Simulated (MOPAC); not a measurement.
**C3H9BSi (SMILES BC(=C)[SiH2]C): AM1**

Aim: the vertical ionisation energy of C3H9BSi at AM1, from 2 runs. 

The results are computed with MOPAC 23.2.5.

6 further runs of the same task are left out: 6 set aside as unsound or not needed.

## (1) Starting point

The species is C3H9BSi (14 atoms), meant as a singlet with charge 0. SMILES: `BC(=C)[SiH2]C`. Geometry: optimised at AM1. This is one conformer, not always the lowest.

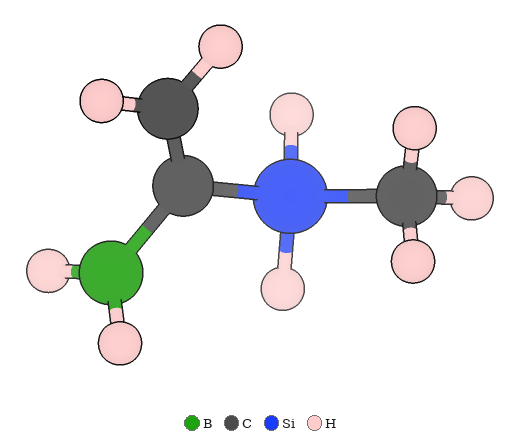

The structure, seen from a chosen angle (boron green, carbon dark grey, silicon blue, hydrogen pink).

## (2) The harmonic vibrations at AM1

The input, c3h9bsi.mop:

```
AM1 FORCE THERMO(200,600,200) THREADS=1 AUX(PRECISION=6)
C3H9BSi

B 0.399569 1 1.328293 1 1.622751 1
C -0.187662 1 0.116488 1 0.902839 1
C -1.338811 1 -0.452110 1 1.241418 1
Si 0.814537 1 -0.476565 1 -0.435424 1
C -0.020504 1 -0.472561 1 -2.045436 1
H 0.124581 1 2.425890 1 1.247449 1
H 1.157187 1 1.165720 1 2.528674 1
H -1.746841 1 -1.325843 1 0.710875 1
H -1.970226 1 -0.099235 1 2.070432 1
H 1.265496 1 -1.839205 1 -0.140387 1
H 2.016435 1 0.359321 1 -0.518741 1
H 0.628442 1 -0.908533 1 -2.840293 1
H -0.962122 1 -1.069095 1 -2.023133 1
H -0.292616 1 0.558377 1 -2.370430 1
```

Command:

```sh
$ mopac c3h9bsi.mop
```

c3h9bsi.out:

```text
MOPAC v23.2.5
AM1 CALCULATION RESULTS
[...]
           Empirical Formula: C3 H9 B Si  =    14 atoms
      MOLECULAR POINT GROUP   :   C1
[...]
 DIPOLE           X         Y         Z       TOTAL
 POINT-CHG.     0.110    -0.229    -0.180     0.311
 HYBRID         0.462     0.523     0.528     0.875
 SUM            0.573     0.294     0.348     0.732
          GRADIENT NORM =   0.05135
[...]
          ZERO POINT ENERGY      68.935 KCAL/MOL
[...]
 FREQUENCY            19.08         B  1 -- Si 4         +14.6% (999.0%)      0.6%
[...]
 FREQUENCY            81.73         C  5 -- H 12         +32.4% (731.8%)      0.1%
[...]
 FREQUENCY          3170.49         C  5 -- H 14         +34.2% ( 56.2%)     97.0%
[...]
 FREQUENCY          3194.62         C  3 -- H  9         +56.6% ( 74.9%)     96.9%
[...]
 FREQUENCY          3207.14         B  1 -- H  6         +49.3% ( 70.5%)     95.0%
[...]
 FREQUENCY          3286.85         B  1 -- H  7         +48.6% ( 71.7%)     97.5%
[...]
   TEMP. (K)   PARTITION FUNCTION   H.O.F.    ENTHALPY  HEAT CAPACITY ENTROPY
                                   KCAL/MOL   CAL/MOLE    CAL/K/MOL  CAL/K/MOL
 298.00  VIB.     0.4911D+03                  3498.2209    22.7353    24.0530
         ROT.     0.1387D+06                   888.2803     2.9808    26.5088
         INT.     0.6809D+08                  4386.5012    25.7161    50.5618
         TRA.     0.7443D+27                  1480.4672     4.9680    39.1960
         TOT.                       15.680    5866.9684    30.6841    89.7578
 200.00  VIB.     0.6860D+02                  1624.7454    15.4524    16.5262
         ROT.     0.7623D+05                   596.1613     2.9808    25.3201
[...]
           FORCE CONSTANT IN CARTESIAN COORDINATES (Millidynes/A)
    ATOM   CHEMICAL       X               Y               Z
   NUMBER   SYMBOL  FORCE CONSTANT  FORCE CONSTANT  FORCE CONSTANT
      1       B       10.246851        2.406089        9.104846
      2       C       11.541996       10.653458        2.107092
      3       C       10.606690       13.081192        2.104131
      4      Si        4.454721        4.455591        4.200083
      5       C        6.581575        7.310690        6.050100
      6       H        1.857777        0.246053        4.444859
      7       H        1.861328        0.251156        4.435777
      8       H        5.558599        0.760234        0.343096
      9       H        1.466201        4.901875        0.347766
     10       H        0.974425        0.307796        2.105213
[...]
 * JOB ENDED NORMALLY *
[...]
```

It took 0.34 s on 1 thread of Arm Neoverse N1, shared host.

## (3) The doublet cation: a single-point energy at AM1

The input, job.mop:

```
AM1 DISP UHF CHARGE=1 1SCF THREADS=1 AUX(PRECISION=6)
C3H9BSi, AM1

B      0.399569 1     1.328293 1     1.622751 1
C     -0.187662 1     0.116488 1     0.902839 1
C     -1.338811 1    -0.452110 1     1.241418 1
Si     0.814537 1    -0.476565 1    -0.435424 1
C     -0.020504 1    -0.472561 1    -2.045436 1
H      0.124581 1     2.425890 1     1.247449 1
H      1.157187 1     1.165720 1     2.528674 1
H     -1.746841 1    -1.325843 1     0.710875 1
H     -1.970226 1    -0.099235 1     2.070432 1
H      1.265496 1    -1.839205 1    -0.140387 1
H      2.016435 1     0.359321 1    -0.518741 1
H      0.628442 1    -0.908533 1    -2.840293 1
H     -0.962122 1    -1.069095 1    -2.023133 1
H     -0.292616 1     0.558377 1    -2.370430 1
```

Command:

```sh
$ mopac job.mop
```

job.out, cut to the lines that bear on the results:

```text
MOPAC v23.2.5
AM1 CALCULATION RESULTS
[...]
           Empirical Formula: C3 H9 B Si  =    14 atoms
      MOLECULAR POINT GROUP   :   C1
[...]
     SCF FIELD WAS ACHIEVED
[...]
                              SUM =        235.50273 KCAL/MOL = FINAL HEAT OF FORMATION
          TOTAL ENERGY            =       -650.67230 EV
          ELECTRONIC ENERGY       =      -2505.35331 EV
          CORE-CORE REPULSION     =       1854.68101 EV
          COSMO AREA              =        142.58 SQUARE ANGSTROMS
          COSMO VOLUME            =        136.47 CUBIC ANGSTROMS
          IONIZATION POTENTIAL    =         15.727048 EV
          ALPHA SOMO LUMO (EV)    =        -15.843 -6.214
          BETA  SOMO LUMO (EV)    =        -15.727 -9.101
          NO. OF ALPHA ELECTRONS  =         14
          NO. OF BETA  ELECTRONS  =         13
          MOLECULAR WEIGHT        =         83.9996         POINT GROUP:  C1
[...]
                             CARTESIAN COORDINATES
   1    B        0.399569000     1.328293000     1.622751000
[...]
              NET ATOMIC CHARGES AND DIPOLE CONTRIBUTIONS
  ATOM NO.   TYPE          CHARGE      No. of ELECS.   s-Pop       p-Pop
    1          B           0.288343        2.7117     1.26243     1.44923
    2          C          -0.402132        4.4021     1.33955     3.06258
    3          C           0.094113        3.9059     1.27285     2.63304
    4         Si           0.946545        3.0535     0.81087     2.24258
    5          C          -0.534622        4.5346     1.26158     3.27304
    6          H           0.077841        0.9222     0.92216
    7          H           0.074334        0.9257     0.92567
    8          H           0.171168        0.8288     0.82883
    9          H           0.168766        0.8312     0.83123
   10          H          -0.107528        1.1075     1.10753
   11          H          -0.146588        1.1466     1.14659
   12          H           0.145047        0.8550     0.85495
[...]
 DIPOLE           X         Y         Z       TOTAL
 POINT-CHG.    -1.306     0.985     3.753     4.094
 HYBRID        -1.010    -0.060     0.083     1.015
 SUM           -2.316     0.925     3.836     4.575
[...]
                    (S**2)  =    0.759683
[...]
 * JOB ENDED NORMALLY *
[...]
```

Wall time 0.06 s (1 thread of Arm Neoverse N1, shared host).

## (4) Results

Level: AM1.

| quantity | value |
| --- | --- |
| run 2, AM1: heat of formation | 15.7 kcal/mol |
| run 2, AM1: lowest harmonic wavenumber | 19 cm⁻¹ |
| run 2, AM1: highest harmonic wavenumber | 3287 cm⁻¹ |
| run 2, AM1: zero-point energy | 288.4 kJ/mol |
| doublet cation: total energy | -23.91177 Eh |
| doublet cation: HOMO energy (over α and β) | -15.73 eV |
| doublet cation: LUMO energy (over α and β) | -9.10 eV |
| doublet cation: heat of formation | 235.5 kcal/mol |
| doublet cation: ⟨S²⟩ | 0.760 |
| vertical ionisation energy (to the doublet cation) | 9.532 eV |

What this shows: The vertical ionisation energy comes to 9.53 eV (920 kJ/mol). All 36 modes (run 2, AM1) are real, though the softest (19 cm⁻¹) is within numerical noise.
